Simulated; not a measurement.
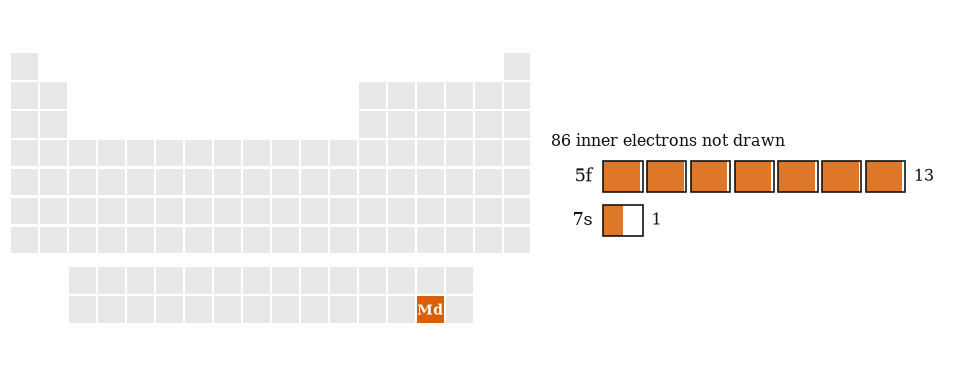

**Figure 1.** Left, the place of mendelevium in the periodic table; right, the outer shells as the input fills them: a box for each of the 2l + 1 orbitals, shaded by the share of the shell that is filled, with the electron count at the right.

Atomic calculation, with input and output: Md⁺

- system: Md⁺ (Z = 101, 100 electrons) in the configuration [Rn] 5f13 7s1 (high spin).
- method: scalar-relativistic Kohn-Sham, r2SCAN, spin-polarised, spherical densities, finite nucleus (the in-house radial solver)

## The input
```
Z 101
configuration [Rn] 5f13 7s1
relativity scalar-relativistic
functional r2scan,r2scan
spin polarised
nucleus finite rms 5.8921 fm
c 137.035999084
mesh_step 0.003
max_iterations 71
```

Energies in input and log are in hartree, lengths in bohr (the nuclear radius in fm).

The run was one of a batch that the task file lists, launched with:
```bash
python <driver script> task.json out
```

## The program's output
```
1s      1   1.0000       -5379.03116800
2s      1   1.0000       -1045.34951969
2p      1   3.0000        -836.18923399
3s      1   1.0000        -272.30473592
3p      1   3.0000        -215.29860559
3d      1   5.0000        -172.70945197
4s      1   1.0000         -73.43619411
4p      1   3.0000         -54.84305146
4d      1   5.0000         -38.52988259
4f      1   7.0000         -22.16565447
5s      1   1.0000         -17.12823311
5p      1   3.0000         -11.19200591
5d      1   5.0000          -5.57346761
5f      1   7.0000          -0.46981978
6s      1   1.0000          -2.58408216
6p      1   3.0000          -1.22219548
7s      1   1.0000          -0.37220168
1s      2   1.0000       -5379.03091607
2s      2   1.0000       -1045.34933980
2p      2   3.0000        -836.18900177
3s      2   1.0000        -272.29683828
3p      2   3.0000        -215.29011487
3d      2   5.0000        -172.70287087
4s      2   1.0000         -73.43231384
4p      2   3.0000         -54.84062370
4d      2   5.0000         -38.52673219
4f      2   7.0000         -22.15898795
5s      2   1.0000         -17.10779819
5p      2   3.0000         -11.16410091
5d      2   5.0000          -5.54066186
5f      2   6.0000          -0.43874562
6s      2   1.0000          -2.56046472
6p      2   3.0000          -1.20521770
7s      2   0.0000          -0.31034822
Etot -35612.47613574787
Ekin 43759.62244344168
Encl -91872.35487674404
Eh 13061.136156955885
Exc -560.8798594013997
err 6.298259787752074e-06
it 13
```

## What the run reported

| quantity | value |
| --- | --- |
| outcome | converged |
| total energy | −35612.4761 hartree |
| kinetic energy | 43759.6224 hartree |
| electron–nucleus energy | −91872.3549 hartree |
| Hartree energy | 13061.1362 hartree |
| exchange–correlation energy | −560.879859 hartree |
| radius at density 0.001 e/bohr³ | 4.34 bohr |
| SCF iterations | 13 |
| hardware | 1 thread of Arm Neoverse V1, 23 GiB of memory available, shared host |
| wall time | 0.9 s |

## What is odd here

A numerical setting was moved from its usual value: mesh step h = 0.003. The program ran to the end, and its total energy equals that of the same run with the usual input (−35612.47614 hartree) within 10⁻⁵ hartree, so the oddity leaves no trace in it.
